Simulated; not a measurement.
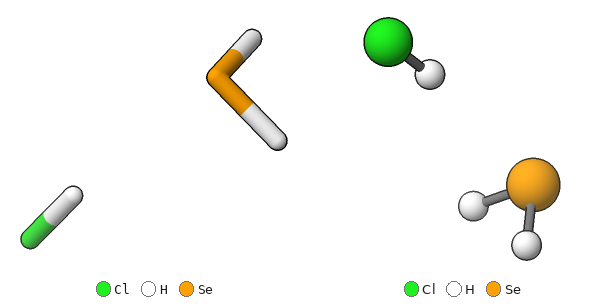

(Drawn from a calculation with the program.)

Two views of one molecule.

Geometry: a pair of rigid molecules at a changed separation.

Question: Give the formula.

Answer: ClH₃Se, 5 atoms: 1 chlorine, 3 hydrogen and 1 selenium. Judged by distances it falls into 2 fragments: HCl, H2Se.

Question: Count the bonded pairs by element.

Answer: 2 Se–H, 1 Cl–H.

Question: What is its SMILES?

Answer: Cl.[SeH2]

Run time: the PBE-D4/def2-TZVPPD run behind this (5 atoms in its input) took 1.3 s of wall time on 2 threads of Arm Neoverse V1. The host was shared with other jobs. The program was a development build.
